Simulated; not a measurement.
# Band-structure calculation of K2Zr4Al4W

The run: band-structure calculation of K2Zr4Al4W (F-43m, 11 atoms in the cell). Method and program: DFT PBE, scalar-relativistic, plane waves, PAW, spin-polarised.

The structure was made by a generator, so it may or may not be a known phase. Figures and captions count atoms from 1; the log counts them from 0 in places.

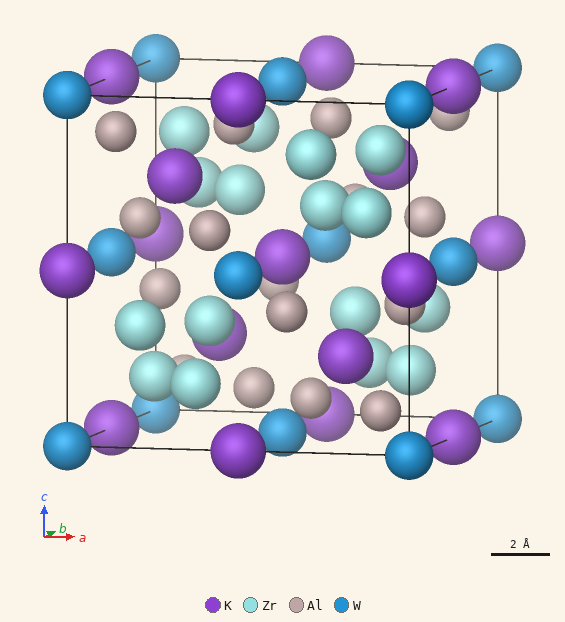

Fig. 1: The input geometry (spheres-only view of the cell 4 times as large as that of the calculation, set on its symmetry axes, seen slightly off an axis). An atom can appear more than once, as a periodic image.

## Input
```yaml
crystal:
  lattice:
    - [0.0, 6.0968172859, 6.0968172859]
    - [6.0968172859, 0.0, 6.0968172859]
    - [6.0968172859, 6.0968172859, 0.0]
  atoms:
    - { symbol: K, position: [0.5, 0.5, 0.5] }
    - { symbol: K, position: [0.25, 0.25, 0.25] }
    - { symbol: Zr, position: [0.669032574, -0.0070977219, 0.669032574], spin: 0.68 }
    - { symbol: Zr, position: [0.669032574, 0.669032574, 0.669032574], spin: 0.68 }
    - { symbol: Zr, position: [-0.0070977219, 0.669032574, 0.669032574], spin: 0.68 }
    - { symbol: Zr, position: [0.669032574, 0.669032574, -0.0070977219], spin: 0.68 }
    - { symbol: Al, position: [0.1127335965, 0.6617992106, 0.1127335965] }
    - { symbol: Al, position: [0.1127335965, 0.1127335965, 0.1127335965] }
    - { symbol: Al, position: [0.6617992106, 0.1127335965, 0.1127335965] }
    - { symbol: Al, position: [0.1127335965, 0.1127335965, 0.6617992106] }
    - { symbol: W, position: [0.0, 0.0, 0.0], spin: 0.19 }
basis:
  ecutwfc: 420
kpoints:
  mp_grid: { grid: [6, 6, 6] }
  band_path:
    path:
      - [[0.0, 0.0, 0.0], [-0.5, -0.5, 0.0], [-0.375, -0.375, 0.25]]
      - [[-0.375, 0.0, 0.375], [0.0, 0.0, 0.0], [0.0, 0.0, 0.5], [-0.5, -0.25, 0.25], [-0.5, -0.5, 0.0]]
    npoints: 10
hamiltonian:
  xc: pbe
scf:
  occupations: { method: gaussian, width: 0.1 }
  n_extra_bands: 27
output:
  forces: true
  stress: true
  eigenvalues: true
  populations: true
  dos: { projected: true, de: 0.02, nscf_kmesh: { grid: [8, 8, 8] } }
  bader: false
  write_density: true
  write_potential: true
  elf: true
  volumetric_format: npy
magnetization:
  spin_polarized: true
checkpoint:
  read: start.run
  write: ck
  compress: false
  write_wavefunctions: false
  write_every: 100000
```

Launched with:
```bash
dft run input.yaml --threads 1 --pin off --max-ram 2560MiB --backend cpu --events-out ev --progress --plain --runs-dir out
```

## Log
```
scf.n_extra_bands = 27 over 46 filled bands (N_el = 92.0): the run solves 73 bands
Engine: dft, x86_64-unknown-linux-gnu
Pseudopotentials: kind: paw
Pseudopotential: K, paw, valence charge 9, recommended cutoff 420 eV (normal), K.paw
Pseudopotential: Zr, paw, valence charge 12, recommended cutoff 420 eV (normal), Zr.paw
Pseudopotential: Al, paw, valence charge 3, recommended cutoff 420 eV (normal), Al.paw
Pseudopotential: W, paw, valence charge 14, recommended cutoff 420 eV (normal), W.paw
Functional definition: PBE
  parameter kappa = 0.804
  parameter beta = 0.06672455060314922
  exchange = pbe_x(kappa = kappa, mu = beta*pi^2/3)
  correlation = pbe_c(beta = beta)
Crystal: 11 atoms, lattice volume = 453.252 Å³
Basis set: ecut = 420 eV, 8801 PW (Γ), exchange–correlation on 120×120×120 points (8 copies of the dense FFT grid, shifted against one another)
Bands: 73, of which v1, the nominal top of the filled ones, is band 46 counted from 1 (45 counted from 0)
Symmetry: 24 space group operations
Space group: F-43m (ITA 216), of the structure as read, at distance tolerance 7.7e-5 Å
Magnetic group: BNS 216.74 (UNI 1576), of the structure as read, at distance tolerance 7.7e-5 Å
k-points: 16 of 216 (time reversal used)
Non-local potential: K, projectors of the file, l = 0: 3, l = 1: 2, l = 2: 2
Non-local potential: Zr, projectors of the file, l = 0: 3, l = 1: 2, l = 2: 2, l = 3: 2
Non-local potential: Al, projectors of the file, l = 0: 2, l = 1: 2, l = 2: 1
Non-local potential: W, projectors of the file, l = 0: 3, l = 1: 2, l = 2: 2, l = 3: 1
PAW form: soft (Blöchl's): semilocal exchange-correlation on the pseudo side does not see the compensation charge
PAW one-centre angular grid: K, 110 points (default); XC on 64 Gauss nodes
PAW one-centre angular grid: Zr, 590 points (default); XC on 64 Gauss nodes
PAW one-centre angular grid: Al, 110 points (default); XC on 64 Gauss nodes
PAW one-centre angular grid: W, 590 points (default); XC on 64 Gauss nodes
Initial density: read from a saved state, or passed on in memory by an earlier SCF of this step, an earlier step, the calling program or the single point that the run made first
Stability of the state it starts from, as read at its close in the collinear treatment: not read negative (Ritz values of 1 − χ₀K, real part plus size of imaginary part, from 0.19 to 0.23, by its mixing steps under the symmetry group of the SCF that read it); its run was given moments
Starting moments: Σ|m| = 2.91 μB on 5 of 11 sites; this step starts from the density that it was given
Initial wavefunctions: pseudopotential atomic-orbital guess
Functional: x = pbe(κ = 0.804, μ = 0.2195149727645171), c = pbe(β = 0.06672455060314922)
iter 1 solved again at ethr=1.16e-6 eV; its pass at ethr=3.10e-3 eV (dr2=1.07e-3 eV) is discarded
SCF iter   1: F=—  HF=-32326.148393 eV  |F-HF|=—  |Δ(HF+E_count)|=         —  Δρ=3.75e-7 (↑3.75e-7 ↓3.53e-7)  dr2=1.38e-9  dr2_m=2.93e-11  M=4.831 μB ∫|m|=5.041 μB  β_m=0.30  ethr=1.16e-6  ⟨swp⟩=3.0  Hψ=14997  notcnv=0
eigensolver tolerance schedule: the retry pair's looser diagonalisation over-reported the residual by 775861.79 of it (diagonalisation noise at an unbounded share of the residual, at the tolerance the schedule requests for it); recorded, not acted on — ethr = c·dr2/N_el stays at c = 1.0e-1
preconditioner: auto → Kerker (q_TF=auto, 2.092 Å⁻¹)  [metal: Δε(μ)=0.006 eV  Ē_g=3.711 eV  σ=0.100 eV  W_gap=0.04  n_scr=64 (ndim 8)  ℏωp=10.5 eV  f_vac=0.000  D(μ)=13.70/eV (n_scr^D=112)]
spin=Collinear: Kerker preconditioning applied to the charge; magnetization (m = ρ↑ − ρ↓) channel mixes plain (no charge-response kernel on spin).
SCF iter   2: F=—  HF=-32326.148742 eV  |F-HF|=—  |Δ(HF+E_count)|=   3.49e-4  Δρ=1.58e-7 (↑1.58e-7 ↓1.47e-7)  dr2=8.75e-10  dr2_m=2.44e-12  M=4.831 μB ∫|m|=5.041 μB  β_m=0.25  ethr=1.50e-12  ⟨swp⟩=12.2  Hψ=15779  notcnv=0
SCF iter   3: F=-32326.148742 eV  HF=-32326.148742 eV  |F-HF|=5.82e-11  |Δ(HF+E_count)|=  3.64e-11  Δρ=9.07e-8 (↑9.07e-8 ↓8.37e-8)  dr2=9.27e-11  dr2_m=1.50e-12  M=4.831 μB ∫|m|=5.041 μB  ethr=1.00e-12  ⟨swp⟩=4.1  Hψ=8320  notcnv=0
SCF 1 converged in 3 iterations: F = -32326.148742 eV  dr2 = 9.27e-11
  greatest PAW one-centre occupation: 1.000 electrons in one spin orbital (limit 2), on the W atom at site 10 (counted from 0), in its partial waves of l = 0
NSCF: frozen V_eff on 62 k-points
NSCF: frozen V_eff on 29 k-points
SCF converged after 3 iterations
Magnetization: 4.8313 μB (48.4157 up, 43.5843 down)
Absolute magnetization: 5.0407 μB (∫|ρ↑−ρ↓|, with the PAW one-centre terms)
Spin contamination: 0.2659 ħ² per cell (⟨S²⟩ above its minimum at these occupations)
Per-site moments (μB) at R_I (Å): [(-0.023108123707064294, 1.4726114084581619), (0.004808539350553924, 1.1958646021614352), (0.6172542922204666, 1.1518938382925767), (0.6172542922204663, 1.1518938382925767), (0.617254292220466, 1.1518938382925767), (0.6172542922204651, 1.1518938382925767), (0.010556076038895518, 0.9821348417149308), (0.010556076038895261, 0.9821348417149305), (0.01055607603889535, 0.9821348417149308), (0.010556076038895362, 0.9821348417149308), (0.1728823350957555, 0.9821348417149305)]
Free energy (F): -32326.148742 eV
Harris-Foulkes:  -32326.148742 eV  (|F-HF|=5.82e-11)
Internal energy: -32326.080252 eV  (E = F + TS)
E sigma→0 (E₀):  -32326.114497 eV
Entropy (-TS):   -0.068490 eV (-6.226 meV/atom)
Fermi energy:    4.191294 eV
--- Per-component energies (eV) ---
  E_band       = -1395.737577
  E_kinetic    = 2354.510955
  E_local      = -8644.218250  (includes V_loc(G=0)·N_el)
  E_nonlocal   = 412.071139
  E_hartree    = 3211.004349
  E_xc         = -1318.325195
  E_vxc        = -1415.232279  (∫ρ·V_xc dr)
  E_paw        = -23816.589669  (= ΣΔE_a)
  E_vpaw       = -524.877534  (= ΣTr[D̂ρ^β])
  E_aug_tail   = 0.000030  (compensation charges beyond the density's cutoff)
  E_ewald      = -4524.533611
  E_smearing   = -0.068490  (= −TS)
  E_closure    = 0.000000  (closes the sum)
  Σ components = -32326.148742   (vs F -32326.148742, Δ=0.00e0)
--- Forces (eV/Å), atoms counted from 1 ---
  atom   1  K     -0.00000000    -0.00000000    -0.00000000
  atom   2  K      0.00000000    -0.00000000    -0.00000000
  atom   3  Zr    -0.00747757     0.00747757    -0.00747757
  atom   4  Zr     0.00747757     0.00747757     0.00747757
  atom   5  Zr     0.00747757    -0.00747757    -0.00747757
  atom   6  Zr    -0.00747757    -0.00747757     0.00747757
  atom   7  Al    -0.00244985     0.00244985    -0.00244985
  atom   8  Al     0.00244985     0.00244985     0.00244985
  atom   9  Al     0.00244985    -0.00244985    -0.00244985
  atom  10  Al    -0.00244985    -0.00244985     0.00244985
  atom  11  W      0.00000000    -0.00000000    -0.00000000
  max |Σ_I F_I| component: 1.97e-17 eV/Å
--- Stress (GPa, compression-positive) ---
        0.005401      -0.000000       0.000000
        0.000000       0.005401      -0.000000
        0.000000      -0.000000       0.005401
  P = ⅓ Tr σ = 0.0054 GPa (0.054 kbar)
--- Band table (eV; the first three rows and the last of 32) ---
  k-point 0 ↑: bands = ["-68.6328", "-45.0980", "-44.8856", "-44.8856", "-44.8856", "-33.0186", "-33.0186", "-33.0186", "-27.9465", "-26.9604", "-23.8005", "-23.4084", "-23.4084", "-23.4084", "-23.2795", "-23.2795", "-22.8319", "-22.8319", "-22.8319", "-22.5439", "-22.5439", "-22.5439", "-11.4453", "-11.4453", "-11.4453", "-10.5780", "-10.5780", "-10.5780", "-1.5895", "0.3383", "0.3383", "0.3383", "1.6104", "2.4056", "2.8337", "2.8337", "2.8337", "2.8376", "2.8376", "3.0413", "3.0413", "3.0413", "3.1359", "3.5629", "3.5629", "3.6453", "3.6453", "3.6453", "4.4053", "4.4053", "4.4053", "4.8413", "4.8413", "5.5980", "5.6718", "5.6718", "5.6718", "6.0302", "6.0302", "6.0302", "6.1641", "6.1641", "6.1641", "6.4607", "6.4607", "6.4607", "6.8456", "6.8456", "6.8456", "7.0368", "7.0368", "7.4498", "7.4498"]
  k-point 1 ↑: bands = ["-68.6328", "-45.0980", "-44.8856", "-44.8856", "-44.8856", "-33.0186", "-33.0186", "-33.0186", "-27.9465", "-26.9604", "-23.8006", "-23.4084", "-23.4084", "-23.4083", "-23.2795", "-23.2795", "-22.8319", "-22.8319", "-22.8319", "-22.5440", "-22.5440", "-22.5439", "-11.4454", "-11.4453", "-11.4453", "-10.5780", "-10.5780", "-10.5780", "-1.5459", "0.2174", "0.3442", "0.3442", "1.6249", "2.4175", "2.6969", "2.6969", "2.7392", "2.9202", "2.9242", "2.9242", "3.1049", "3.1049", "3.4232", "3.5658", "3.5658", "3.6379", "3.6379", "3.7942", "4.3655", "4.3655", "4.4297", "4.8790", "4.8790", "4.9998", "5.6702", "5.6702", "5.9942", "5.9942", "6.0139", "6.0894", "6.1793", "6.1793", "6.2858", "6.2858", "6.3443", "6.5632", "6.7988", "6.9662", "6.9662", "7.0954", "7.0954", "7.4354", "7.5089"]
  k-point 2 ↑: bands = ["-68.6328", "-45.0980", "-44.8856", "-44.8856", "-44.8856", "-33.0186", "-33.0186", "-33.0186", "-27.9464", "-26.9604", "-23.8008", "-23.4083", "-23.4083", "-23.4083", "-23.2795", "-23.2795", "-22.8319", "-22.8319", "-22.8319", "-22.5440", "-22.5440", "-22.5438", "-11.4455", "-11.4453", "-11.4453", "-10.5780", "-10.5780", "-10.5780", "-1.4456", "-0.0103", "0.3562", "0.3562", "1.5995", "2.3555", "2.5816", "2.5816", "2.8021", "2.9242", "2.9623", "2.9623", "3.2135", "3.2135", "3.5558", "3.5558", "3.6380", "3.6380", "3.6750", "3.9863", "4.3156", "4.3156", "4.3231", "4.8864", "4.9051", "4.9051", "5.6062", "5.6062", "5.8607", "5.9286", "5.9286", "5.9967", "6.1694", "6.1694", "6.2567", "6.2567", "6.4404", "6.7189", "6.9073", "6.9073", "7.2785", "7.3254", "7.3254", "7.4001", "7.6563"]
  k-point 15 ↓: bands = ["-68.5310", "-44.6804", "-44.4738", "-44.4738", "-44.4738", "-32.8794", "-32.8794", "-32.8794", "-27.9565", "-26.9570", "-23.4415", "-22.8691", "-22.8691", "-22.8690", "-22.6879", "-22.6878", "-22.2787", "-22.2786", "-22.2786", "-22.1661", "-22.1661", "-22.1656", "-11.4592", "-11.4586", "-11.4586", "-10.5743", "-10.5742", "-10.5742", "-1.2411", "-0.1182", "0.3700", "0.3800", "1.9769", "2.4018", "2.6552", "2.9719", "2.9808", "3.1774", "3.3957", "3.4991", "3.6544", "3.7115", "3.8692", "4.1732", "4.3134", "4.3801", "4.4474", "4.7323", "4.7601", "4.8087", "4.9111", "5.1865", "5.4141", "5.4623", "5.6647", "5.8177", "5.9307", "5.9496", "6.1768", "6.3175", "6.3784", "6.3962", "6.7168", "6.8656", "7.0439", "7.1050", "7.2513", "7.2735", "7.3662", "7.5128", "8.0297", "8.0412", "8.2872"]
--- Löwdin populations: 11 sites ---
  site symbol       q [e]    m [muB]
     0      K      8.5608    -0.0708
     1      K      8.4781     0.0020
     2     Zr     11.7338     1.0984
     3     Zr     11.7338     1.0984
     4     Zr     11.7338     1.0984
     5     Zr     11.7338     1.0984
     6     Al      3.3693     0.0297
     7     Al      3.3693     0.0297
     8     Al      3.3693     0.0297
     9     Al      3.3693     0.0297
    10      W     14.1356     0.3161
  spilling = 0.004489 (of n_electrons = 92.000000)
```

## File populations.tsv
```
# site	symbol	l	j	q_up	q_dn
# orbitals = lowdin
# n_electrons = 92.000000
# spilling = 0.004489
0	K	0_3S	-	0.995677	0.995682
0	K	0_4S	-	0.260357	0.331043
0	K	1_3P	-	2.988968	2.989060
1	K	0_3S	-	0.981077	0.981300
1	K	0_4S	-	0.297719	0.296529
1	K	1_3P	-	2.961226	2.960242
2	Zr	0_4S	-	0.979386	0.977786
2	Zr	0_5S	-	0.453567	0.347157
2	Zr	1_4P	-	2.983391	2.980759
2	Zr	2_4D	-	1.999747	1.012003
3	Zr	0_4S	-	0.979386	0.977786
3	Zr	0_5S	-	0.453567	0.347157
3	Zr	1_4P	-	2.983391	2.980759
3	Zr	2_4D	-	1.999747	1.012003
4	Zr	0_4S	-	0.979386	0.977786
4	Zr	0_5S	-	0.453567	0.347157
4	Zr	1_4P	-	2.983391	2.980759
4	Zr	2_4D	-	1.999747	1.012003
5	Zr	0_4S	-	0.979386	0.977786
5	Zr	0_5S	-	0.453567	0.347157
5	Zr	1_4P	-	2.983391	2.980759
5	Zr	2_4D	-	1.999747	1.012003
6	Al	0_3S	-	0.752529	0.746447
6	Al	1_3P	-	0.947000	0.923348
7	Al	0_3S	-	0.752529	0.746447
7	Al	1_3P	-	0.947000	0.923348
8	Al	0_3S	-	0.752529	0.746447
8	Al	1_3P	-	0.947000	0.923348
9	Al	0_3S	-	0.752529	0.746447
9	Al	1_3P	-	0.947000	0.923348
10	W	0_5S	-	0.951162	0.950569
10	W	0_6S	-	0.392330	0.379013
10	W	1_5P	-	2.965634	2.965727
10	W	2_5D	-	2.916756	2.614456
```

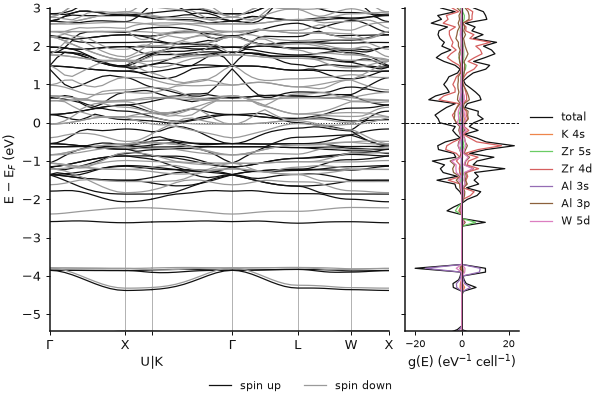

Fig. 2: Band structure along Γ–X–U|K–Γ–L–W–X and density of states (projected on Löwdin-orthogonalised atomic shells), with energies from the Fermi level. Bands cross the Fermi level: a metal at this level of theory.

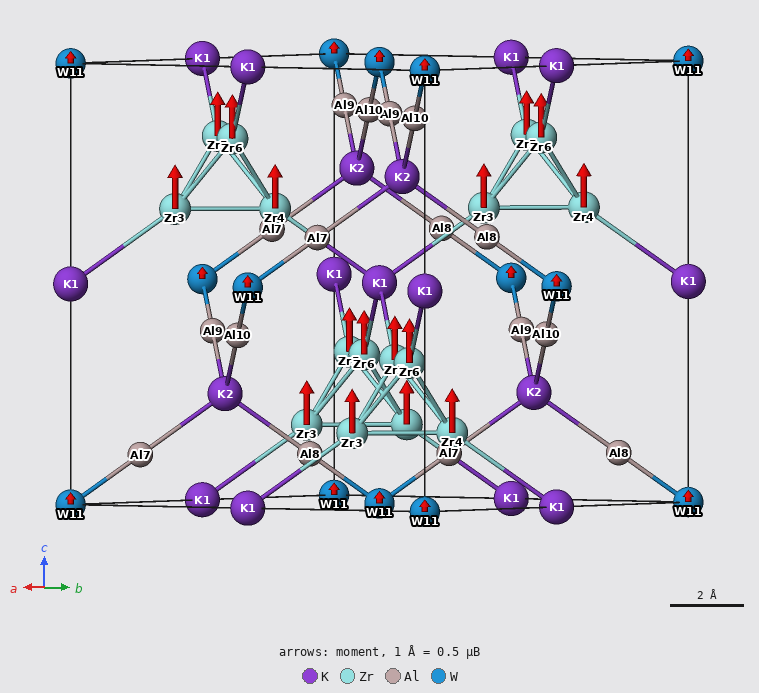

Fig. 3: Magnetic moments of the sites as red arrows (ball-and-stick view of the cell 4 times as large as that of the calculation, set on its symmetry axes, seen at an oblique angle; atoms are numbered from 1 in the order of the input); small moments hardly show. The run is collinear, so the axis drawn is arbitrary. Site moments: all 4 Zr atoms (0.62 μB); W11 (0.17 μB). They are counted near the atoms and needn't add up to the moment of the cell.

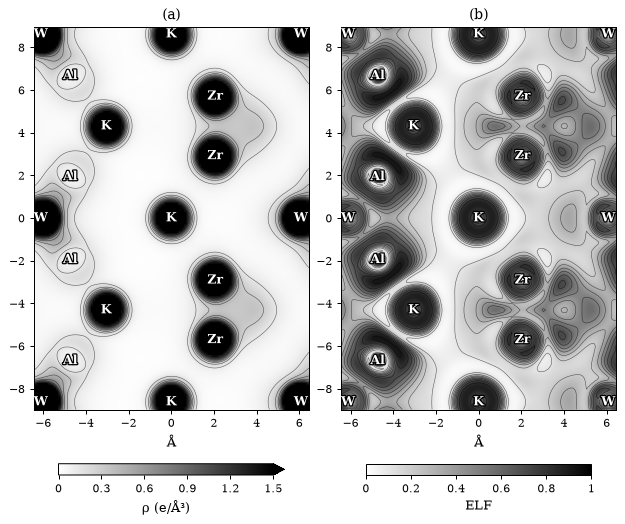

Fig. 4: (a) valence pseudo-density; (b) ELF on the (101) plane of the conventional cell. Atoms in the plane: K, Zr, Al and W. Al–W (2.38 Å): ρ is about 0.58 e/Å³ halfway; the ELF is about 0.55 at the midpoint (no shared electron pair). Zr–Zr (2.79 Å): ρ is about 0.34 e/Å³ halfway; the ELF is about 0.30 at the midpoint (no localised pair between them). K–Al (2.90 Å): ρ at the midpoint is about 0.14 e/Å³; the ELF peaks at about 0.90 in the valence shell of Al, 0.9 Å from its nucleus, and drops to about 0.10 between the two atoms (no shared electron pair). K–Zr (3.57 Å): ρ is about 0.05 e/Å³ halfway; the ELF is about 0.10 at the midpoint; no shared electron pair. Away from the nuclei the density in this plane falls to 0.01 e/Å³ at its lowest. The strong features right at K, Zr and W lie inside the PAW spheres (semicore, d or f shells) and say nothing about bonding. In a PAW calculation such maps are meaningful between the atoms, not at the nuclei.

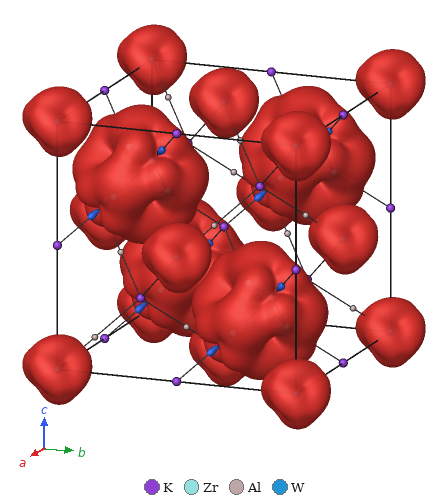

Fig. 5: Isosurfaces of the spin density (up minus down) at +0.006 (red) and −0.006 e/Å³ (blue), seen slightly off an axis. Sticks mark near contacts. The outline is the cell set on symmetry axes. The cell of the calculation (11 atoms) carries 4.8 μB net.

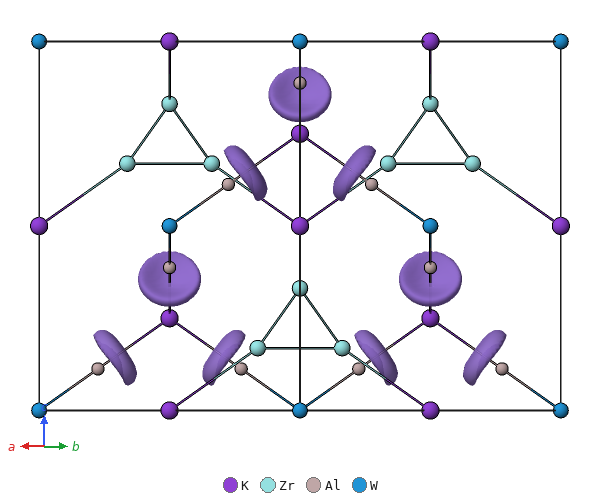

Fig. 6: Isosurface of the electron localisation function at 0.85 (purple), seen along [110]. Only the valence region is drawn (cores and ρ < 0.01 e/Å³ removed). Sticks mark near contacts. The outline is the cell set on symmetry axes. The ELF exceeds this value in 16 lobes of the valence shell of Al pointing towards K, counted in one cell of 44 atoms. Along the contacts the grid gives the following. Al–W (2.38 Å): the ELF is about 0.55 at the midpoint; no localised pair between them. Zr–Zr (2.79 Å): the ELF is about 0.30 at the midpoint (no localised pair between them).

## Summary

| quantity | value |
| --- | --- |
| outcome | converged |
| space group (tolerance 0.01 Å) | F-43m (216) |
| electrons treated | 92 |
| free energy | −32326.1487 eV |
| Fermi energy | 4.191 eV |
| gap on the k-point mesh | none (metallic) |
| net moment of the cell | 4.83 μB |
| integrated absolute moment | 5.04 μB |
| pressure | 0.01 GPa |
| largest force (length of the vector) | 0.013 eV/Å |
| hardware | 1 thread of AMD EPYC (Zen 5), 16 GiB of memory available, shared host |
| wall time | 2.4 min |
| peak memory | 2.1 GiB |

Spin–orbit coupling is left out, which matters for W.
